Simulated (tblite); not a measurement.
Frequency calculation of C5H4F4O

The run: frequency calculation of C5H4F4O. Method and program: GFN2-xTB harmonic vibrations, gas phase (tblite 0.8.0).

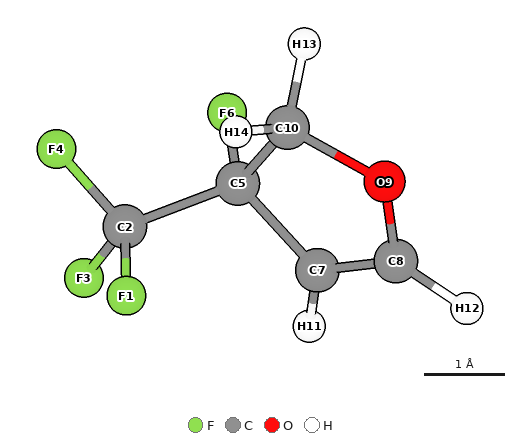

The structure as given in the input (ball-and-stick view, seen at a tilt; atoms are numbered from 1 in the order of the input). Bond lengths as drawn: C–C 1.33 to 1.54 Å, C–F 1.33 to 1.39 Å, C–H 1.07 to 1.09 Å and C–O 1.35 to 1.42 Å.

## Input file
```
{"job": {"kind": "ir", "xc": "GFN2-xTB", "basis": "xTB"}, "charge": 0, "multiplicity": 1}
F      1.075533    -0.139636    -1.834360
C      1.538665    -0.102016    -0.575573
F      2.286247    -1.190510    -0.400502
F      2.347946     0.960212    -0.498367
C      0.373097    -0.021832     0.424331
F      0.957770     0.025538     1.681830
C     -0.600540    -1.154074     0.280234
C     -1.800490    -0.629311     0.046242
O     -1.842249     0.714025    -0.018843
C     -0.527928     1.207259     0.195120
H     -0.325477    -2.182200     0.381160
H     -2.741480    -1.125388    -0.104823
H     -0.519611     1.849384     1.080318
H     -0.222161     1.788076    -0.678934
```

The first line tells a small driver script what to run in tblite; the rest is the geometry in Å.

Run on 1 CPU thread, shared host.

Launch command:
```bash
OMP_NUM_THREADS=1 python <driver script> task.json out
```

## The program's output
```
mode    cm-1     km/mol
  1      48.9      0.10
  2      84.5      2.75
  3     161.9      2.58
  4     195.6      5.20
  5     286.4      9.15
  6     302.9      4.42
  7     349.9      7.28
  8     411.9     10.43
  9     422.2     11.04
 10     493.6      7.13
 11     525.4      2.04
 12     562.7     14.28
 13     658.4     34.81
 14     749.0     18.08
 15     778.0      8.05
 16     818.9      6.94
 17     857.2      3.70
 18     892.0     36.33
 19     998.4     69.17
 20    1011.7     32.00
 21    1046.1     79.74
 22    1080.3    324.77
 23    1096.0    114.50
 24    1106.0    170.07
 25    1138.6     45.18
 26    1158.1     85.25
 27    1165.6     68.88
 28    1210.7     56.19
 29    1229.1     15.73
 30    1316.5     19.93
 31    1440.1      9.90
 32    1651.2    133.31
 33    2965.6      4.83
 34    2978.6      4.44
 35    3150.3      2.02
 36    3206.8      1.22
```

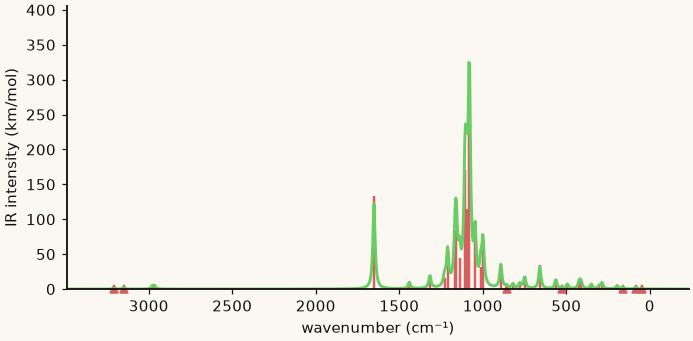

Harmonic infrared spectrum, unscaled: sticks (degenerate modes added up, dark ones marked on the axis) with a Lorentzian envelope of 16 cm⁻¹ full width, scaled to the tallest stick. 36 modes from 49 to 3207 cm⁻¹, none imaginary. The strongest line is at 1080 cm⁻¹ (325 km/mol).

## Summary

- outcome: converged
- total energy: −972.2340 eV
- zero-point energy: 53.6790 kcal/mol
- wall time: 0.66 s
- peak memory: 0.18 GiB

Hardware: one thread of Arm Neoverse N1. The machine was shared with other jobs.
